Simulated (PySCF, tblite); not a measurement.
# C5H7FSeSi: geometry, infrared bands and NMR shifts

What infrared bands and NMR shifts should C5H7FSeSi (`C#C[Si@H](F)[Se]CC=C`) show?

Computed with tblite 0.8.0 and PySCF 2.14.0, with density-fitted response routines of our own, on a single molecule in the gas phase. Atoms count from 0, in the outputs and in this text.

**1. The molecule as given**

15 atoms, charge 0, multiplicity 1; geometry from: force field or distance geometry start.

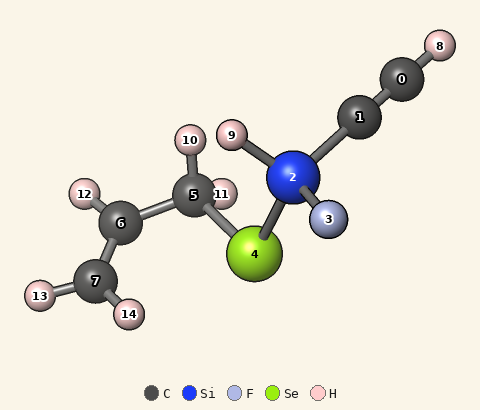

As it starts; carbon dark grey, silicon blue, fluorine light blue, selenium green, hydrogen pink, atoms numbered.

**2. Optimising the geometry with GFN2-xTB**

What the job is given:

```
{"job": {"kind": "relax", "xc": "GFN2-xTB", "basis": "xTB"}, "charge": 0, "multiplicity": 1}
C     -3.759800     0.735900    -0.513500
C     -2.958100    -0.144700    -0.515100
Si    -1.686600    -1.480400    -0.477100
F     -2.391900    -2.954500    -0.181700
Se    -0.149800    -0.886100     1.103100
C      0.842700     0.603300     0.313400
C      2.297700     0.353600     0.232700
C      2.909300    -0.747400     0.642100
H     -4.476700     1.518800    -0.515400
H     -1.003600    -1.518700    -1.765700
H      0.484400     0.785000    -0.718800
H      0.635200     1.500200     0.952200
H      2.915000     1.139500    -0.178700
H      3.984600    -0.809200     0.518400
H      2.353100    -1.593100     1.082200
```

The run is started by

```bash
> OMP_NUM_THREADS=1 python probes_run.py task.json out
```

The driver reads the jobs from task.json and runs them one after another.

The log of the run:

```text
step      E/eV     max force
  0    -649.44197    1.595
  1    -649.47444    3.483
  2    -649.54809    0.863
  3    -649.57056    0.576
  4    -649.59986    0.419
  5    -649.62752    0.508
  6    -649.64035    0.270
  7    -649.64893    0.234
  8    -649.65520    0.224
  9    -649.66003    0.241
 10    -649.66378    0.156
 11    -649.66666    0.176
 12    -649.66900    0.161
 13    -649.67157    0.224
 14    -649.67392    0.189
 15    -649.67543    0.090
 16    -649.67629    0.072
 17    -649.67704    0.077
 18    -649.67792    0.108
 19    -649.67880    0.092
 20    -649.67947    0.054
 21    -649.67997    0.057
 22    -649.68045    0.060
 23    -649.68093    0.068
 24    -649.68133    0.051
 25    -649.68166    0.038
 26    -649.68204    0.059
 27    -649.68255    0.079
 28    -649.68316    0.078
 29    -649.68369    0.051
 30    -649.68406    0.054
 31    -649.68433    0.043
 32    -649.68456    0.038
 33    -649.68474    0.034
 34    -649.68489    0.034
 35    -649.68503    0.037
 36    -649.68519    0.036
 37    -649.68535    0.039
 38    -649.68550    0.034
 39    -649.68560    0.023
 40    -649.68569    0.022
 41    -649.68576    0.026
 42    -649.68584    0.024
 43    -649.68595    0.035
 44    -649.68613    0.041
 45    -649.68641    0.062
 46    -649.68679    0.079
 47    -649.68719    0.066
 48    -649.68746    0.033
 49    -649.68760    0.029
 50    -649.68772    0.038
 51    -649.68786    0.047
 52    -649.68800    0.038
 53    -649.68812    0.029
 54    -649.68823    0.025
 55    -649.68833    0.027
 56    -649.68845    0.025
 57    -649.68857    0.030
 58    -649.68872    0.038
 59    -649.68891    0.043
 60    -649.68914    0.054
 61    -649.68940    0.046
 62    -649.68963    0.049
 63    -649.68981    0.049
 64    -649.69001    0.045
 65    -649.69036    0.071
 66    -649.69098    0.090
 67    -649.69181    0.083
 68    -649.69261    0.076
 69    -649.69317    0.072
 70    -649.69329    0.118
 71    -649.69412    0.075
 72    -649.69475    0.049
 73    -649.69560    0.064
 74    -649.69629    0.067
 75    -649.69713    0.097
 76    -649.69819    0.109
 77    -649.69807    0.208
 78    -649.70041    0.078
 79    -649.70147    0.073
 80    -649.70297    0.110
 81    -649.70364    0.095
 82    -649.70462    0.077
 83    -649.70659    0.079
 84    -649.70748    0.097
 85    -649.70824    0.094
 86    -649.71032    0.075
 87    -649.71199    0.138
 88    -649.71476    0.160
 89    -649.71756    0.156
 90    -649.72257    0.171
 91    -649.72722    0.183
 92    -649.72486    0.431
 93    -649.73619    0.188
 94    -649.74247    0.235
 95    -649.74815    0.372
 96    -649.75480    0.154
 97    -649.75901    0.509
 98    -649.75569    0.459
 99    -649.76471    0.128
100    -649.76662    0.276
101    -649.77074    0.290
102    -649.77502    0.194
103    -649.77993    0.413
104    -649.78392    0.194
105    -649.78771    0.193
106    -649.79008    0.295
107    -649.79312    0.294
108    -649.79502    0.422
109    -649.79841    0.147
110    -649.80002    0.081
111    -649.80125    0.095
112    -649.80190    0.180
113    -649.80242    0.062
114    -649.80298    0.053
115    -649.80347    0.083
116    -649.80406    0.070
117    -649.80480    0.067
118    -649.80556    0.087
119    -649.80603    0.068
120    -649.80646    0.074
121    -649.80696    0.060
122    -649.80769    0.059
123    -649.80819    0.064
124    -649.80892    0.056
125    -649.80968    0.055
126    -649.81050    0.091
127    -649.81139    0.093
128    -649.81246    0.097
129    -649.81372    0.070
130    -649.81513    0.099
131    -649.81657    0.092
132    -649.81797    0.143
133    -649.81934    0.122
134    -649.82090    0.100
135    -649.82284    0.090
136    -649.82447    0.132
137    -649.82559    0.111
138    -649.82631    0.086
139    -649.82680    0.069
140    -649.82710    0.100
141    -649.82728    0.068
142    -649.82745    0.028
143    -649.82752    0.021
144    -649.82758    0.026
145    -649.82768    0.028
146    -649.82774    0.028
147    -649.82783    0.025
148    -649.82790    0.021
149    -649.82798    0.023
150    -649.82810    0.032
151    -649.82827    0.042
152    -649.82853    0.044
153    -649.82888    0.045
154    -649.82935    0.046
155    -649.82993    0.059
156    -649.83060    0.057
157    -649.83119    0.067
158    -649.83161    0.064
159    -649.83197    0.051
160    -649.83246    0.058
161    -649.83329    0.085
162    -649.83473    0.133
163    -649.83654    0.155
164    -649.83790    0.157
165    -649.83894    0.264
166    -649.83924    0.189
167    -649.83977    0.045
168    -649.83994    0.036
169    -649.84009    0.044
170    -649.84030    0.035
171    -649.84048    0.047
172    -649.84065    0.054
173    -649.84081    0.025
174    -649.84093    0.022
175    -649.84101    0.042
176    -649.84108    0.032
177    -649.84113    0.028
178    -649.84117    0.012
179    -649.84119    0.012
180    -649.84120    0.009
```

Hardware: 1 thread of Arm Neoverse N1, shared host.

Step by step: (not every step is listed)

| step | energy from step 0 (eV) | largest force (eV/Å) |
| --- | --- | --- |
| 0 | 0.0000 | 1.5949 |
| 1 | -0.0325 | 3.4825 |
| 2 | -0.1061 | 0.8633 |
| 3 | -0.1286 | 0.5761 |
| 4 | -0.1579 | 0.4187 |
| 5 | -0.1856 | 0.5083 |
| 6 | -0.1984 | 0.2705 |
| 7 | -0.2070 | 0.2337 |
| 8 | -0.2132 | 0.2244 |
| 24 | -0.2394 | 0.0514 |
| 40 | -0.2437 | 0.0222 |
| 56 | -0.2465 | 0.0249 |
| 72 | -0.2528 | 0.0487 |
| 88 | -0.2728 | 0.1599 |
| 104 | -0.3419 | 0.1938 |
| 120 | -0.3645 | 0.0737 |
| 136 | -0.3825 | 0.1320 |
| 152 | -0.3866 | 0.0441 |
| 168 | -0.3980 | 0.0365 |
| 175 | -0.3990 | 0.0423 |
| 176 | -0.3991 | 0.0318 |
| 177 | -0.3992 | 0.0282 |
| 178 | -0.3992 | 0.0119 |
| 179 | -0.3992 | 0.0122 |
| 180 | -0.3992 | 0.0094 |

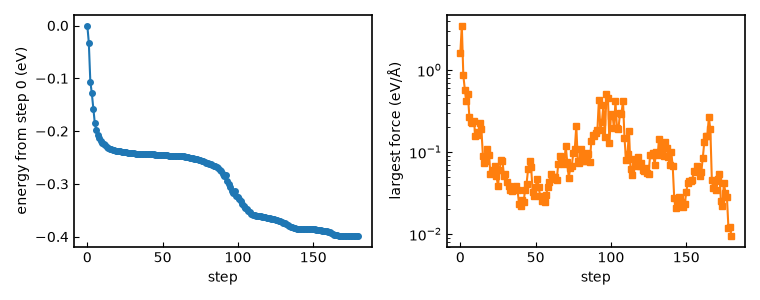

Energy and force, step by step.

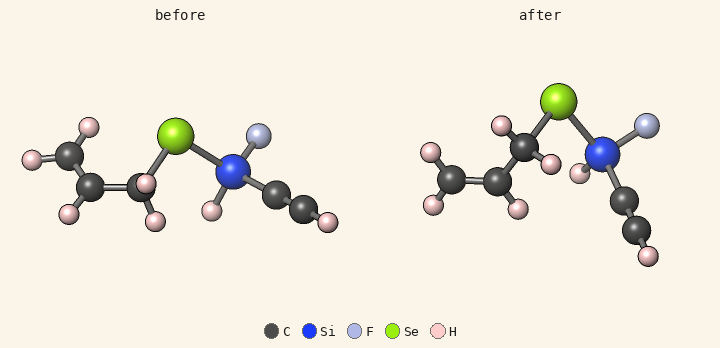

The geometry before (left) and after (right).

Distances of close pairs at the start and the end, largest changes first:

| bond | before (Å) | after (Å) | change (Å) |
| --- | --- | --- | --- |
| Si2–F3 | 1.661 | 1.606 | -0.055 |
| Se4–C5 | 1.956 | 2.001 | +0.045 |
| C5–H11 | 1.121 | 1.090 | -0.031 |
| C7–H14 | 1.104 | 1.078 | -0.026 |
| C5–H10 | 1.108 | 1.091 | -0.017 |
| C0–C1 | 1.191 | 1.202 | +0.011 |
| Si2–Se4 | 2.283 | 2.272 | -0.011 |
| C0–H8 | 1.062 | 1.053 | -0.009 |

The final coordinates are the input of the step that follows.

**3. Harmonic vibrations with GFN2-xTB**

What the job is given:

```
{"job": {"kind": "ir", "xc": "GFN2-xTB", "basis": "xTB"}, "charge": 0, "multiplicity": 1}
C     -2.527953     1.026850    -1.228340
C     -2.166304    -0.064804    -0.878032
Si    -1.530312    -1.687311    -0.263017
F     -2.791189    -2.615071     0.093497
Se    -0.394162    -1.407384     1.684818
C      0.566885     0.277038     1.192087
C      1.405128     0.093024    -0.013549
C      2.718215    -0.057436     0.015613
H     -2.868349     1.969029    -1.551494
H     -0.801542    -2.414566    -1.290548
H     -0.208938     1.028106     1.039662
H      1.163578     0.521623     2.070606
H      0.868324     0.071556    -0.954010
H      3.295453    -0.194776    -0.882221
H      3.266752    -0.043546     0.943016
```

The log of the run:

```text
mode    cm-1     km/mol
  1      28.5      0.12
  2      41.1      0.27
  3      75.1      0.18
  4      90.8      0.75
  5     125.9      1.42
  6     141.0      6.04
  7     162.8      4.01
  8     238.1      1.83
  9     266.1      8.39
 10     286.2     35.16
 11     378.6     56.48
 12     397.6      3.74
 13     494.1      3.93
 14     606.6    181.79
 15     640.6    156.97
 16     683.2     30.95
 17     684.8     44.64
 18     688.9     76.63
 19     689.9    141.12
 20     829.8     24.00
 21     834.9    212.07
 22     896.8     14.76
 23     947.1      1.96
 24    1016.3     10.55
 25    1058.1      8.06
 26    1164.8      6.28
 27    1181.2     12.67
 28    1290.0      2.41
 29    1397.0      0.09
 30    1427.2      2.13
 31    1698.0      6.65
 32    2207.1     43.76
 33    2306.8    232.17
 34    2964.7     10.33
 35    2987.3      8.13
 36    3048.1     31.51
 37    3103.4     12.70
 38    3133.5     30.11
 39    3354.4      0.09
```

Which atoms move in the most intense modes:

| cm⁻¹ | km/mol | atoms |
| --- | --- | --- |
| 379 | 56.5 | Si2 60 %, Se4 20 % |
| 607 | 181.8 | H9 85 % |
| 641 | 157.0 | H9 78 % |
| 685 | 44.6 | H8 40 %, C6 10 %, C0 10 % |
| 689 | 76.6 | H8 74 %, C0 17 % |
| 690 | 141.1 | H8 30 %, Si2 23 %, C0 15 %, H9 15 % |
| 835 | 212.1 | F3 48 %, Si2 40 % |
| 2307 | 232.2 | H9 97 % |

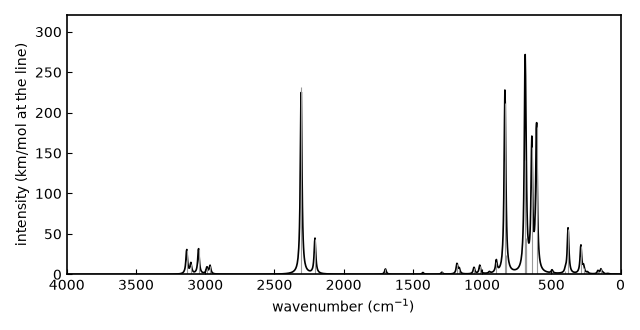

The infrared spectrum from these modes, unscaled. Lines are broadened to a width of 14 cm⁻¹ (Lorentzian).

**4. Nuclear shieldings: PBE0/pcSseg-1**

The job, as its differences from that of step 3:

```diff
@@ -1,2 +1,2 @@
-{"job": {"kind": "ir", "xc": "GFN2-xTB", "basis": "xTB"}, "charge": 0, "multiplicity": 1}
+{"job": {"kind": "nmr", "xc": "PBE0", "basis": "pcSseg-1"}, "charge": 0, "multiplicity": 1}
 C     -2.527953     1.026850    -1.228340
```

Method: GIAO PBE0/pcSseg-1 NMR shielding, non-relativistic, gas phase.

The log of the run:

```text
coarse grid: 62248 points
cycle   1  E = -2984.4978972556  dE = -1.666e-01  |g| = 9.127e-01  |ddm| = 3.801e+00
cycle   2  E = -2984.4443147277  dE =  5.358e-02  |g| = 9.739e-01  |ddm| = 1.243e+00
cycle   3  E = -2984.5847069959  dE = -1.404e-01  |g| = 2.236e-01  |ddm| = 8.311e-01
cycle   4  E = -2984.5917779533  dE = -7.071e-03  |g| = 4.742e-02  |ddm| = 1.737e-01
cycle   5  E = -2984.5921897192  dE = -4.118e-04  |g| = 1.496e-02  |ddm| = 5.310e-02
cycle   6  E = -2984.5922456711  dE = -5.595e-05  |g| = 5.458e-03  |ddm| = 1.722e-02
cycle   7  E = -2984.5922529819  dE = -7.311e-06  |g| = 1.285e-03  |ddm| = 4.878e-03
final grid: 130248 points
cycle   8  E = -2984.5922594153  dE =  7.995e-07  |g| = 2.274e-03  |ddm| = 3.432e-03
cycle   9  E = -2984.5922549209  dE =  4.494e-06  |g| = 4.792e-03  |ddm| = 4.711e-03
cycle  10  E = -2984.5922606634  dE = -5.742e-06  |g| = 4.409e-04  |ddm| = 3.184e-03
cycle  11  E = -2984.5922607157  dE = -5.226e-08  |g| = 8.079e-05  |ddm| = 4.514e-04
cycle  12  E = -2984.5922607169  dE = -1.256e-09  |g| = 1.551e-05  |ddm| = 6.138e-05
cycle  13  E = -2984.5922607170  dE = -5.139e-11  |g| = 3.754e-06  |ddm| = 1.461e-05
converged SCF energy = -2984.5922607170

GIAO shielding tensors (ppm)
atom      isotropic    diamagn.    paramagn.     s11        s22        s33       span
  0 C       80.843     258.728    -177.885     -0.302      5.520    237.312    237.614
  1 C      100.275     262.782    -162.507      3.808      7.061    289.957    286.149
  2 Si     348.854     875.539    -526.685    290.566    357.065    398.930    108.364
  3 F      358.608     461.176    -102.568    337.041    363.340    375.443     38.402
  4 Se    1755.481    3002.075   -1246.594   1333.598   1629.449   2303.396    969.798
  5 C      149.187     248.837     -99.650    128.008    153.536    166.017     38.008
  6 C       40.026     258.570    -218.544    -86.535     48.937    157.676    244.211
  7 C       62.931     253.285    -190.354    -49.527     79.817    158.504    208.031
  8 H       29.323      32.315      -2.992     24.302     24.787     38.880     14.578
  9 H       25.704      28.193      -2.490     21.992     23.769     31.350      9.357
 10 H       27.754      32.517      -4.763     23.269     26.449     33.543     10.274
 11 H       28.670      31.753      -3.083     23.419     26.458     36.134     12.715
 12 H       25.594      34.991      -9.397     21.923     24.054     30.807      8.884
 13 H       26.346      30.206      -3.861     23.162     25.175     30.701      7.539
 14 H       26.097      30.700      -4.603     22.078     25.218     30.995      8.917
```

It took 72 s on 1 thread of Arm Neoverse N1, shared host; peak memory 0.85 GiB.

The references, computed at this level on geometries of the same kind, shield at (ppm): 1H TMS 31.72, 13C TMS 186.9, 29Si TMS 349.2, 19F CFCl3 170.9, 77Se Me2Se 1758. Their shielding less the atom's gives the shift. The references are single molecules in the gas phase, so shifts against H2O, NH3, PH3, H3PO4 or CFCl3 are not on the usual liquid scales and can be off by tens of ppm.

| atoms | environment | σ (ppm) | δ (ppm) |
| --- | --- | --- | --- |
| C6 | alkene CH | 40.0 | 146.9 |
| C7 | terminal =CH2 carbon | 62.9 | 124.0 |
| C0 | terminal alkyne carbon | 80.8 | 106.1 |
| C1 | alkyne carbon | 100.3 | 86.6 |
| C5 | allylic sp3 CH2 bonded to Se | 149.2 | 37.7 |
| H12 | hydrogen on an alkene CH | 25.59 | 6.12 |
| H9 | hydrogen on a silicon bonded to C, F, Se | 25.70 | 6.01 |
| H14 | hydrogen on a terminal =CH2 carbon | 26.10 | 5.62 |
| H13 | hydrogen on a terminal =CH2 carbon | 26.35 | 5.37 |
| H10 | hydrogen on an allylic sp3 CH2 bonded to Se | 27.75 | 3.96 |
| H11 | hydrogen on an allylic sp3 CH2 bonded to Se | 28.67 | 3.05 |
| H8 | hydrogen on a terminal alkyne carbon | 29.32 | 2.39 |
| Si2 | silicon bonded to C, F, Se, H | 348.9 | 0.3 |
| F3 | fluorine bonded to Si | 358.6 | -187.7 |
| Se4 | selenium bonded to C, Si | 1755 | 3 |

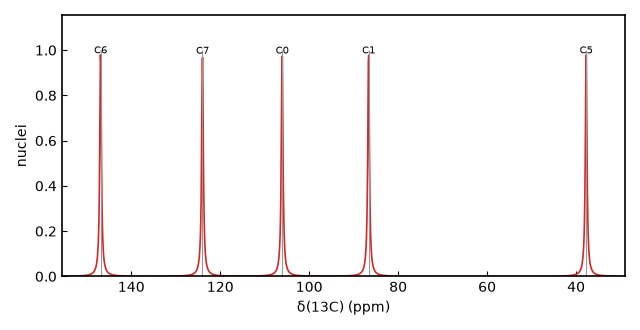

13C lines at the computed shifts, without couplings. Lines are broadened to a width of 0.44 ppm (Lorentzian).

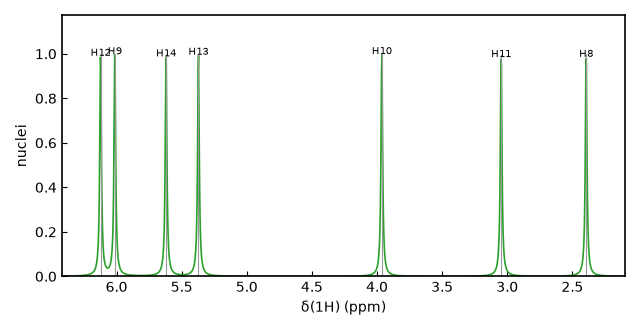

1H lines at the computed shifts, without couplings. Lines are broadened to a width of 0.01 ppm (Lorentzian).

The run also stored atomic charges by several schemes (e):

| atoms | Mulliken | IAO | Hirshfeld | ESP fit |
| --- | --- | --- | --- | --- |
| C0 | -0.15 | -0.16 | -0.06 | -0.24 |
| C1 | -0.22 | -0.36 | -0.15 | -0.19 |
| Si2 | 1.03 | 1.10 | 0.40 | 0.48 |
| F3 | -0.40 | -0.53 | -0.20 | -0.22 |
| Se4 | -0.35 | -0.11 | -0.04 | -0.15 |
| C5 | -0.25 | -0.35 | -0.07 | -0.42 |
| C6 | -0.24 | -0.14 | -0.05 | 0.03 |
| C7 | -0.13 | -0.31 | -0.10 | -0.56 |

Mulliken charges:

C0 -0.15; C1 -0.22; Si2 1.03; F3 -0.40; Se4 -0.35; C5 -0.25; C6 -0.24; C7 -0.13; H8 0.07; H9 -0.08; H10 0.18; H11 0.16; H12 0.13; H13 0.12; H14 0.11

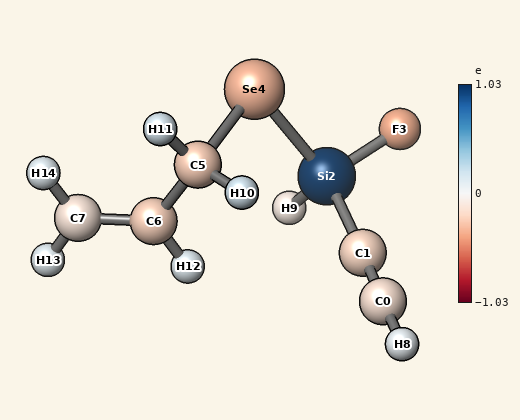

Mulliken charges, as colours on the atoms.

Mayer bond orders: C0–C1 2.53, C1–Si2 0.89, Si2–F3 0.95, Si2–Se4 0.95, Se4–C5 0.98, C5–C6 1.03, C6–C7 1.96.

Orbitals, density, ELF and potential are computed afterwards from the orbital file.

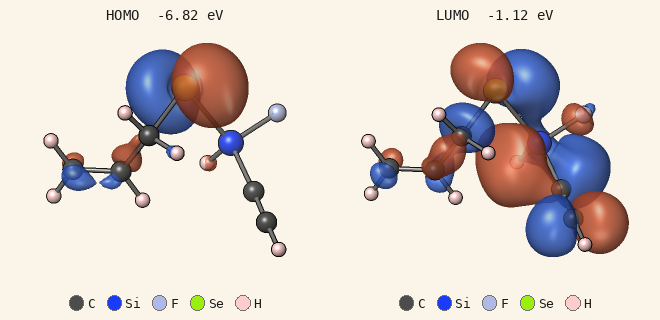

PBE0/pcSseg-1 orbitals near the gap, drawn at the value that encloses 70 % of each; the two colours are the two signs.

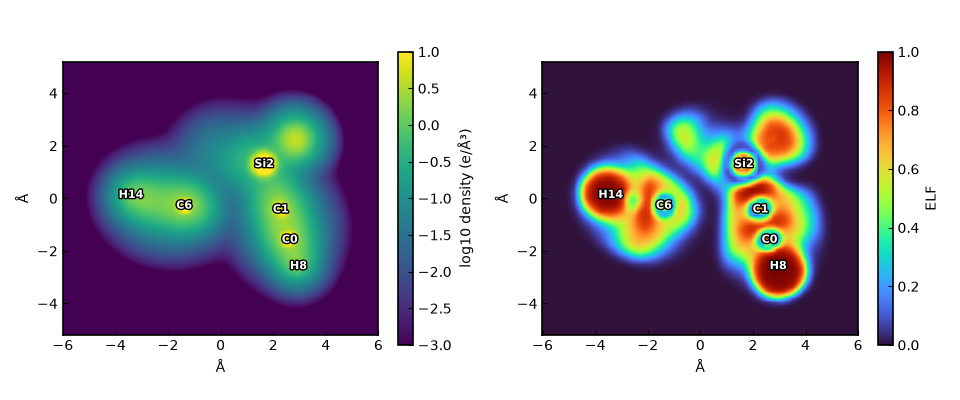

Density (left) and ELF (right) in a plane through or near 6 of the atoms.

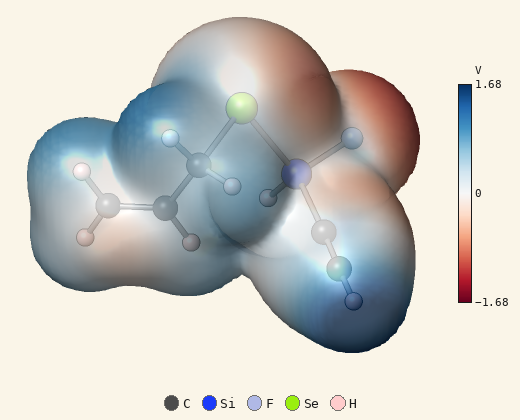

The potential that a unit positive charge feels on the 0.002 e/bohr³ surface, from -1.06 V near F3 to 1.68 V near H8.

**5. Results**

| quantity | value |
| --- | --- |
| strongest single infrared mode (GFN2-xTB) | 2307 cm⁻¹, 232 km/mol |
| zero-point energy (GFN2-xTB) | 62.3 kcal/mol |
| 13C shifts against TMS (PBE0/pcSseg-1) | 146.9, 124.0, 106.1, 86.6, 37.7 ppm |
| 1H shifts against TMS (PBE0/pcSseg-1) | 6.12, 6.01, 5.62, 5.37, 3.96, 3.05, 2.39 ppm |
| 29Si shifts against TMS (PBE0/pcSseg-1) | 0.3 ppm |
| 19F shifts against CFCl3 (PBE0/pcSseg-1) | -187.7 ppm |
| 77Se shifts against Me2Se (PBE0/pcSseg-1) | 3 ppm |
| surface potential, least and greatest | -1.06 V and 1.68 V |

What this shows: Relaxing lowered the energy by 0.399 eV in 180 steps; the close pair that moved most is Si2–F3, from 1.661 to 1.606 Å. All 39 modes are real, so the xTB geometry is a minimum. The strongest single mode, at 2307 cm⁻¹, moves mainly H9. GFN2-xTB is a fitted tight-binding method: band positions and strengths are rough. Its intensities can rank the bands wrongly. The most deshielded carbon is C6 (alkene CH), at 146.9 ppm: the olefinic region. H12 (hydrogen on an alkene CH) lies farthest downfield among hydrogen, at 6.12 ppm; attached to an sp2 carbon and in the plane of the double bond. At PBE0/pcSseg-1: Shielding is most anisotropic at Se4 (span 970 ppm, paramagnetic term -1247 ppm). At PBE0/pcSseg-1, counted by nearest atom on the grid, the HOMO lies on Se4 79 %, the LUMO on Si2 19 %; C0, C1 about 15 % each. Spin-orbit coupling is left out, which matters for shieldings and couplings at and beside the heavy atoms.
